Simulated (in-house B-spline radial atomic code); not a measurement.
The Es²⁺ ion in the configuration [Rn] 5f11 (high spin). It is put inside a hard spherical wall of varying radius. The calculation used an in-house B-spline radial code at this level: scalar-relativistic (spin-free one-electron X2C) Hartree-Fock, spin-polarised, average of configuration, Fermi nucleus, hard spherical wall, basis-set limit. Wanted, and plotted below: the outer orbital energies (spin up), on a scale that is linear within ±10 eV and logarithmic beyond.

The levels rise as the wall closes in: 5f↑ goes from −27.3 eV at 9.5 bohr to 159.9 eV at 1.32 bohr and passes zero between 2.37 and 1.7 bohr. On compression 5f↑ drops below 6p↑ between 2.37 and 1.7 bohr and 5f↑ drops below 6s↑ between 1.7 and 1.32 bohr; in each crossing pair the level of higher l rises less. The fastest to rise is 6p↑ (by 318.3 eV), the slowest 5f↑ (by 187.3 eV): the wall presses hardest on the most extended orbitals.

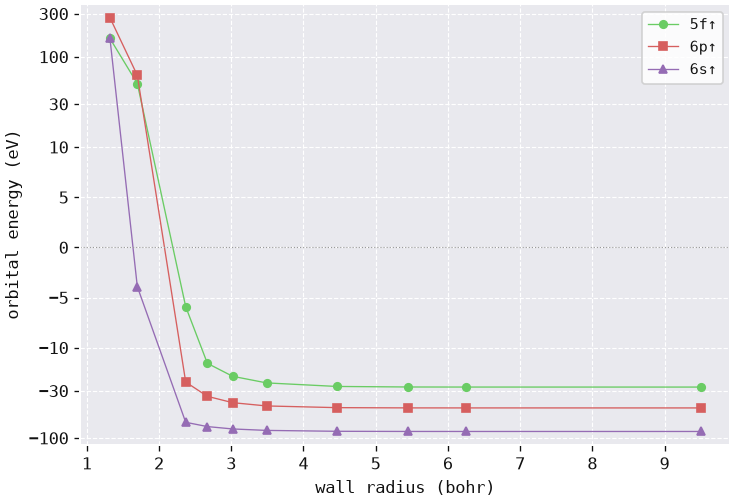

Run times: 10 timed runs behind this took 0.21 to 0.32 s of wall time each (median 0.25 s), on one thread (processor not recorded).
